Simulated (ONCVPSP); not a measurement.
# Hg, ONCV: a sweep of the dvloc0, part 2 of 3

Aim: generate and test one potential in full, then change the dvloc0 and see what happens to hardness, ghosts and transferability.

ONCVPSP 4.0.1; first potential LDA (Perdew-Wang 92), scalar-relativistic. The steps go on from the part before.

## Step 4: Logarithmic derivatives

Taken from the files of the generation run. The phase is arctan(r·R′/R) of the radial function R, unwrapped, with energies in Ha. A pole is an energy at which the radial function vanishes at the test radius. The pseudo phase is shifted by a multiple of π to meet the all-electron one at the reference energy. Levels narrower than the energy grid can be missing from the poles. The last column is the largest difference on the grid between −0.5 and +0.5 Ha.

```tsv
channel	radius (bohr)	reference (Ha)	poles AE	poles PS	window around the reference with phases within 0.05 rad (Ha)	largest difference near zero (rad)
s	1.57	-0.26	-4.03	-4.03	the whole range	0.000
p	1.12	-2.45	2.30	2.30	the whole range	0.000
d	1.27	-0.37	3.79	3.79	the whole range	0.000
```

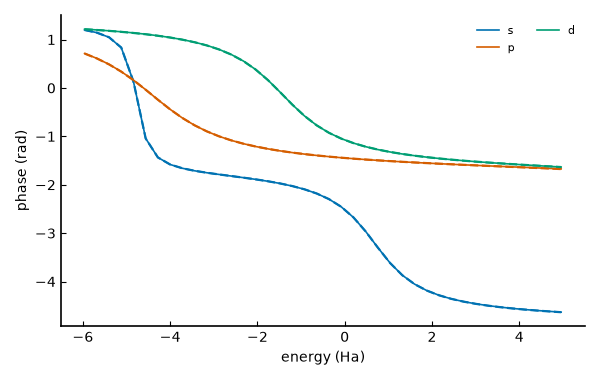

Phases by channel: all-electron solid, pseudo dashed.

## Step 5: Plane-wave cutoff and ghosts

Read off the output, the cutoffs (Ha) at which the residual kinetic energy of the hardest occupied pseudo-wave falls to 1 and 0.1 mHa per electron: 189 Ha and 229 Ha.

The program's own ghost test: GHOST(-) flagged for s at -190.8 eV; GHOST(+) flagged for p at 250.0 eV.

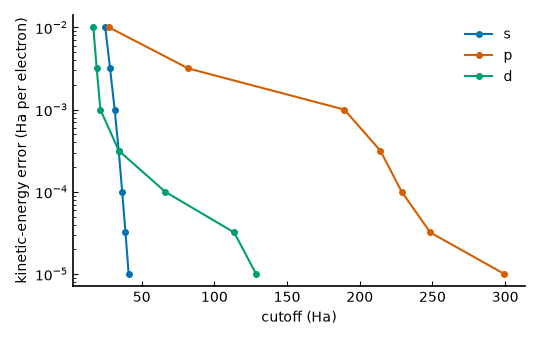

Convergence profile of the first projector's wave in each channel.

## Step 6: Changed: dvloc0 (Ha) = -1.5

Hg.dat reads:

```
# ATOM AND REFERENCE CONFIGURATION
# atsym  z   nc   nv     iexc    psfile
  Hg 80.00   10    4  -001012      upf
#
#   n    l    f
    1    0    2.00
    2    0    2.00
    2    1    6.00
    3    0    2.00
    3    1    6.00
    3    2   10.00
    4    0    2.00
    4    1    6.00
    4    2   10.00
    4    3   14.00
    5    0    2.00
    5    1    6.00
    5    2   10.00
    6    0    2.00
#
# PSEUDOPOTENTIAL AND OPTIMIZATION
# lmax
    2
#
#   l,   rc,      ep,       ncon, nbas, qcut
    0    1.55    0.00    3    7    9.80
    1    1.10    0.00    4    9    7.20
    2    1.25    0.00    5    8    8.00
#
# LOCAL POTENTIAL
# lloc, lpopt,  rc(5),   dvloc0
    4    5    0.75   -1.50
#
# VANDERBILT-KLEINMAN-BYLANDER PROJECTORs
# l, nproj, debl
    0    2    0.90
    1    2    2.50
    2    2    3.00
#
# MODEL CORE CHARGE
# icmod, fcfact, rcfact
    3    4.75    1.15
#
# LOG DERIVATIVE ANALYSIS
# epsh1, epsh2, depsh
   -6.00    5.00    0.04
#
# OUTPUT GRID
# rlmax, drl
    6.00    0.01
#
# TEST CONFIGURATIONS
# ncnf
    4
# nvcnf
#   n    l    f
    4
    5    0    2.00
    5    1    6.00
    5    2   10.00
    6    0    1.00
#
    4
    5    0    2.00
    5    1    6.00
    5    2   10.00
    6    0    0.00
#
    4
    5    0    2.00
    5    1    6.00
    5    2    9.00
    6    0    0.00
#
    5
    5    0    2.00
    5    1    6.00
    5    2    9.00
    6    0    2.00
    6    1    1.00
#
```

Run with:

```
oncvpsp.x < Hg.dat > Hg.out
```

Output in Hg.out (without the consistency checks and plot data):

```text
ONCVPSP  (Optimized Norm-Conservinng Vanderbilt PSeudopotential)
scalar-relativistic version 4.0.1

[... all-electron levels as in step 2 ...]

Begin loop to  construct optimized pseudo wave functions
and semi-local pseudopoentials for all angular momenta

Calculating optimized projector #   1

 for l=   0

    Fraction of norm inside rc  0.973497
    Optimizing pswf for qcut=   9.80 a_B^-1,  ecut=  48.04 Ha
    Residual kinetic energy error=  8.91D-08 Ha

    Energy error per electron        Cutoff
         Ha          eV             Ha
         0.01000     0.27211       24.93
         0.00100     0.02721       31.40
         0.00010     0.00272       36.58
         0.00001     0.00027       41.02

Calculating optimized projector #   2

 for l=   0

    Fraction of norm inside rc  0.087150
    Optimizing pswf for qcut=   9.80 a_B^-1,  ecut=  48.04 Ha
    Residual kinetic energy error=  4.00D-08 Ha

    Energy error per electron        Cutoff
         Ha          eV             Ha
         0.01000     0.27211       20.25
         0.00100     0.02721       28.29
         0.00010     0.00272       34.54
         0.00001     0.00027       39.40

   Wellstate for l =  1  n =  6
     eigenvalue =   0.0466
     asymptotic potential =   0.5466
     half-point radius =  5.6769

Calculating optimized projector #   1

 for l=   1

    Fraction of norm inside rc  0.615121
    Optimizing pswf for qcut=   7.20 a_B^-1,  ecut=  25.89 Ha
    Residual kinetic energy error=  1.22D-02 Ha

    Energy error per electron        Cutoff
         Ha          eV             Ha
         0.01000     0.27211       27.46
         0.00100     0.02721      189.34
         0.00010     0.00272      228.86
         0.00001     0.00027      299.52

Calculating optimized projector #   2

 for l=   1

    Fraction of norm inside rc  0.033153
    Optimizing pswf for qcut=   7.20 a_B^-1,  ecut=  25.89 Ha
    Residual kinetic energy error=  1.46D-03 Ha

    Energy error per electron        Cutoff
         Ha          eV             Ha
         0.01000     0.27211        9.99
         0.00100     0.02721       27.91
         0.00010     0.00272       94.13
         0.00001     0.00027      273.10

   Wellstate for l =  2  n =  7
     eigenvalue =   2.6300
     asymptotic potential =   3.1300
     half-point radius =  3.3605

Calculating optimized projector #   1

 for l=   2

    Fraction of norm inside rc  0.401146
    Optimizing pswf for qcut=   8.02 a_B^-1,  ecut=  32.13 Ha
    Residual kinetic energy error=  3.86D-04 Ha

    Energy error per electron        Cutoff
         Ha          eV             Ha
         0.01000     0.27211       16.71
         0.00100     0.02721       21.56
         0.00010     0.00272       66.18
         0.00001     0.00027      128.72

Calculating optimized projector #   2

 for l=   2

    Fraction of norm inside rc  0.071809
    Optimizing pswf for qcut=   8.02 a_B^-1,  ecut=  32.13 Ha
    Residual kinetic energy error=  6.05D-04 Ha

    Energy error per electron        Cutoff
         Ha          eV             Ha
         0.01000     0.27211       16.82
         0.00100     0.02721       23.22
         0.00010     0.00272      160.89
         0.00001     0.00027      190.30

Construct Vanderbilt / Kleinmman-Bylander projectors

B matrix Hermiticity error, ll=   0
   1   2    7.9023E-04

  Orthonormal projector coefficients  3.0215E+01  2.6502E+00

B matrix Hermiticity error, ll=   1
   1   2    3.6151E-04

  Orthonormal projector coefficients  2.7546E+01  6.6699E+00

B matrix Hermiticity error, ll=   2
   1   2   -4.2065E-04

  Orthonormal projector coefficients  1.6595E+01  3.6152E+00

Model core correction analysis
  based on d2Exc/dn_idn_j

d2excae - all-electron derivatives

   -2.701805D-02   -2.370129D-02   -1.324509D-02   -1.847084D-03
   -2.370132D-02   -2.316506D-02   -1.568669D-02   -2.743669D-03
   -1.324516D-02   -1.568673D-02   -1.645170D-02   -8.915667D-03
   -1.847088D-03   -2.743630D-03   -8.914870D-03   -2.167169D-02

d2excps - pseudofunction derivatives with no core correction

   -4.592076D-02   -3.481936D-02   -1.731780D-02   -3.430129D-03
   -3.482027D-02   -3.094676D-02   -1.904152D-02   -3.573477D-03
   -1.731823D-02   -1.904168D-02   -1.805803D-02   -9.194047D-03
   -3.430370D-03   -3.573472D-03   -9.193252D-03   -2.182251D-02

rms 2nd derivative error    6.754373E-03

rmatch, rhocmatch    0.7679   22.3058

Teter function model core charge with specified parameters

d2excps - pseudofunction derivatives with core correction

   -3.292116D-02   -2.784700D-02   -1.519442D-02   -2.340790D-03
   -2.784709D-02   -2.681227D-02   -1.764274D-02   -3.032011D-03
   -1.519454D-02   -1.764282D-02   -1.753044D-02   -9.046177D-03
   -2.340811D-03   -3.031979D-03   -9.045381D-03   -2.172542D-02

rms 2nd derivative error    2.495371E-03

Pseudoatom total energy -154.989647

Diagnostic tests using Vanderbilt-Kleinman-Bylander pseudopotentials
  1 or more projectors used as specified by nproj input data

   l    rcore       rmatch      e in        delta e   norm test  slope test

   0   1.5555572   1.6027872  -4.3569576   0.0000115   1.0003424   1.0003180
   0   1.5555572   1.6027872  -0.2619593   0.0000080   1.0000550   1.0000307

   1   1.1061170   1.1397011  -2.4534040  -0.0000556   1.0002345   1.0002822
   1   1.1061170   1.1397011   0.0465960  -0.0000194   1.0006587   1.0006587

   2   1.2541765   1.2922560  -0.3700311   0.0000130   1.0001256   1.0001614
   2   1.2541765   1.2922560   2.6299689   0.0000158   1.0005801   1.0005801

 Testing for bound ghosts
   n   l    E NL Schr. Eq   E Basis Diag.   E Cutoff

       0                      -12.477980     79.04  WARNING - GHOST(-)
   1   0       -4.356946       -4.356878     79.04
   2   0       -0.261951       -0.219349     79.04

   2   1       -2.453460       -2.452915    322.68

   3   2       -0.370018       -0.355922    218.42

 Testing for highly-localized positive-energy ghosts
       l    <radius>/rc     E Basis Diag.   E Cutoff

       1        0.354495        5.641163    322.68  WARNING - GHOST(+)

       2        0.999887       12.964541    218.42  WARNING - GHOST(+)

Test configuration 0

   n   l     f        eae           eps        diff
   1   0  2.0000-3054.67156218
   2   0  2.0000 -541.43189862
   2   1  6.0000 -467.00624310
   3   0  2.0000 -128.47080521
   3   1  6.0000 -106.97438970
   3   2 10.0000  -84.33857307
   4   0  2.0000  -28.22152805
   4   1  6.0000  -21.17290155
   4   2 10.0000  -12.81385041
   4   3 14.0000   -3.53987902
   5   0  2.0000   -4.35695756   -4.35694603    1.15D-05
   5   1  6.0000   -2.45340400   -2.45345964   -5.56D-05
   5   2 10.0000   -0.37003106   -0.37001808    1.30D-05
   6   0  2.0000   -0.26195933   -0.26195135    7.98D-06

    Total energies and differences
      AE_ref= -1.96119756D+04  AE_tst= -1.96119756D+04  dif=  0.00D+00
      PS_ref= -1.54989647D+02  PS_tst= -1.54989647D+02  dif= -5.12D-13
      PSP excitation error=  5.12D-13

Test configuration 1

   n   l     f        eae           eps        diff
   1   0  2.0000-3055.00804545
   2   0  2.0000 -541.76580025
   2   1  6.0000 -467.34020724
   3   0  2.0000 -128.80530309
   3   1  6.0000 -107.30889045
   3   2 10.0000  -84.67283113
   4   0  2.0000  -28.55639903
   4   1  6.0000  -21.50777656
   4   2 10.0000  -13.14866317
   4   3 14.0000   -3.87474661
   5   0  2.0000   -4.69270990   -4.69353072   -8.21D-04
   5   1  6.0000   -2.79002318   -2.79038665   -3.63D-04
   5   2 10.0000   -0.70199041   -0.70194894    4.15D-05
   6   0  1.0000   -0.55511211   -0.55516016   -4.80D-05

    Total energies and differences
      AE_ref= -1.96119756D+04  AE_tst= -1.96115699D+04  dif=  4.06D-01
      PS_ref= -1.54989647D+02  PS_tst= -1.54583719D+02  dif=  4.06D-01
      PSP excitation error= -1.55D-04

Test configuration 2

   n   l     f        eae           eps        diff
   1   0  2.0000-3055.38486411
   2   0  2.0000 -542.13905344
   2   1  6.0000 -467.71355430
   3   0  2.0000 -129.17906938
   3   1  6.0000 -107.68265938
   3   2 10.0000  -85.04631314
   4   0  2.0000  -28.93044585
   4   1  6.0000  -21.88180227
   4   2 10.0000  -13.52257594
   4   3 14.0000   -4.24864339
   5   0  2.0000   -5.06676607   -5.06886263   -2.10D-03
   5   1  6.0000   -3.16446671   -3.16532756   -8.61D-04
   5   2 10.0000   -1.06849003   -1.06845039    3.96D-05

    Total energies and differences
      AE_ref= -1.96119756D+04  AE_tst= -1.96108573D+04  dif=  1.12D+00
      PS_ref= -1.54989647D+02  PS_tst= -1.53870778D+02  dif=  1.12D+00
      PSP excitation error= -5.02D-04

Test configuration 3

   n   l     f        eae           eps        diff
   1   0  2.0000-3055.94981897
   2   0  2.0000 -542.70578157
   2   1  6.0000 -468.28026778
   3   0  2.0000 -129.74322946
   3   1  6.0000 -108.24680578
   3   2 10.0000  -85.61096691
   4   0  2.0000  -29.49285287
   4   1  6.0000  -22.44402876
   4   2 10.0000  -14.08465367
   4   3 14.0000   -4.80992667
   5   0  2.0000   -5.61806185   -5.62040762   -2.35D-03
   5   1  6.0000   -3.70635107   -3.70731404   -9.63D-04
   5   2  9.0000   -1.57162950   -1.57162340    6.10D-06

    Total energies and differences
      AE_ref= -1.96119756D+04  AE_tst= -1.96095410D+04  dif=  2.43D+00
      PS_ref= -1.54989647D+02  PS_tst= -1.52554233D+02  dif=  2.44D+00
      PSP excitation error= -8.10D-04

Test configuration 4

   n   l     f        eae           eps        diff
   1   0  2.0000-3054.87609444
   2   0  2.0000 -541.64045472
   2   1  6.0000 -467.21463195
   3   0  2.0000 -128.67777946
   3   1  6.0000 -107.18134215
   3   2 10.0000  -84.54603093
   4   0  2.0000  -28.42748108
   4   1  6.0000  -21.37877410
   4   2 10.0000  -13.01972924
   4   3 14.0000   -3.74528977
   5   0  2.0000   -4.55588546   -4.55531741    5.68D-04
   5   1  6.0000   -2.64513099   -2.64499454    1.36D-04
   5   2  9.0000   -0.53125361   -0.53128993   -3.63D-05
   6   0  2.0000   -0.35059007   -0.35053709    5.30D-05
   6   1  1.0000   -0.09485900   -0.09485634    2.66D-06

    Total energies and differences
      AE_ref= -1.96119756D+04  AE_tst= -1.96115948D+04  dif=  3.81D-01
      PS_ref= -1.54989647D+02  PS_tst= -1.54608770D+02  dif=  3.81D-01
      PSP excitation error= -2.00D-05
```

It took 3.8 s on 1 thread, shared host.

Excitation and ionisation energies from 5s2 5p6 5d10 6s2, with the error of the potential.

```csv
valence configuration,charge,ΔE all-electron (eV),error AE − PS (meV)
5s2 5p6 5d10 6s1,+1,11.042,-4.2
5s2 5p6 5d10 6s0,+2,30.432,-14
5s2 5p6 5d9 6s0,+3,66.249,-22
5s2 5p6 5d9 6s2 6p1,0,10.364,-0.5
```

Compared with the first run, the loose cutoff stays at 189 Ha, the largest test error stays at -22 meV and a bound ghost remains (s).

(Part 2 of 3 ends here.)
